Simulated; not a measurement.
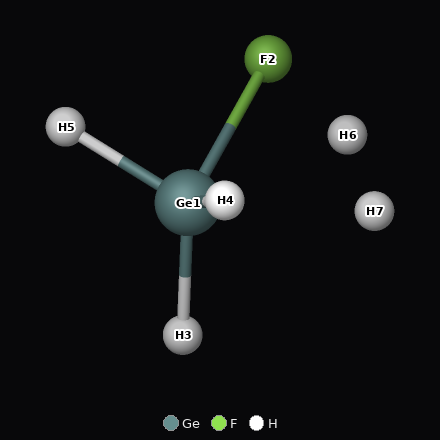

The system is the reacting system FGeH₅ (fragments FGeH₃ + H₂ where the first distance is long, GeH₄ + FH where the second is long); the picture shows the reference structure. First axis: distance Ge1–H7 (bond that forms). Second axis: distance H6–H7 (bond that breaks). Relaxed at each point: all other coordinates. The scan uses a 13 × 13 grid. Points are written as (first, second). Energies: kJ/mol, counted from the lowest grid point. Energies and slopes of some neighbouring points disagree (a jump in structure or state, or too coarse a mesh). The reference is spin-restricted, so regions where a bond is pulled apart into radicals lie too high. These are results of an electronic-structure code, RKS SPW92 (LDA)/def2-TZVP, not measurements.

Its coordinates:

```csv
atom,x (Å),y (Å),z (Å)
Ge,-0.5721,-0.2039,-0.0133
F,0.7243,1.4270,-0.3201
H,-0.4520,-1.3447,-1.0310
H,-0.7635,-0.6457,1.4427
H,-1.6337,0.8273,-0.4373
H,1.3244,0.4392,0.0412
H,1.3726,-0.4993,0.3175
```

Range: distance Ge1–H7 (bond that forms) from 1.359 to 3.159 Å; distance H6–H7 (bond that breaks) from 0.666 to 2.466 Å.

Q: What landscape does the calculation give?

A: The lowest grid point is at (3.159 Å, 0.747 Å). It lies in a valley that leaves the map towards separated partners. Some other grid points that lie below all their computed neighbours, which need not make them true minima: (1.551 Å, 1.584 Å) (15 kJ/mol higher); (2.443 Å, 1.584 Å) (206 kJ/mol higher). The energy also falls towards the edge at (1.551 Å, 2.466 Å) (16 kJ/mol above the lowest), where a further well may lie outside the range. The highest grid point, (1.815 Å, 1.750 Å), lies 356 kJ/mol above the lowest.

```
second ↓, first →  1.359  1.440  1.551  1.677  1.815  1.962  2.116  2.277  2.443  2.615  2.792  2.973  3.159
            2.466     47     23     16     29    120    118    118    121    125    130    135    139    143
            2.280     48     24     17     30    122    118    119    122    126    131    135    140    143
            2.099     50     26     18     31    124    120    120    123    127    132    134    139    144
            1.922     53     28     19     29    126    122    123    125    129    130    136    141    146
            1.750     53     27     17     26    356    336    329    322    209    247    281    289    296
            1.584     52     26     15    323    308    292    285    279    206    243    253    257    260
            1.423     54     27    302    274    255    244    234    229    209    212    212    212    212
            1.269     59     32    254    222    200    185    177    171    169    161    158    157    156
            1.122    306    255    206    170    145    128    118    111    108    103    100     98     97
            0.984    271    217    164    125     97     78     65     58     54     50     47     46     45
            0.858    250    193    137     95     65     44     30     22     17     13     11      9      9
            0.747    252    194    136     92     59     37     22     13      8      4      2      1      0
            0.666    279    220    161    115     82     58     43     31     28     24     22     21     20
```

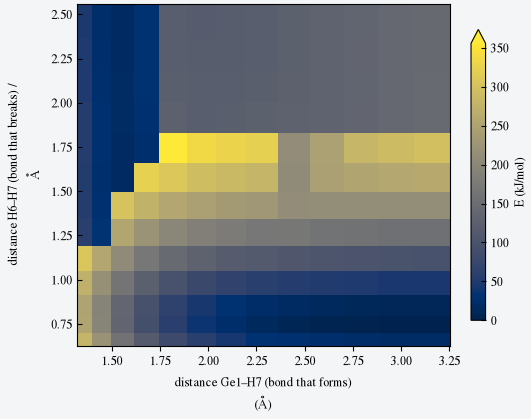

In the figure: one coloured cell a grid point, one colour for all values above the top of the scale.

Each point was launched as `dft run input.yaml --threads 1 --pin off --max-ram 2560MiB --backend cpu --events-out ev --progress --plain --runs-dir out`. The whole map (169 points run) took 19 min on 1 thread of Arm Neoverse V2 (shared host).
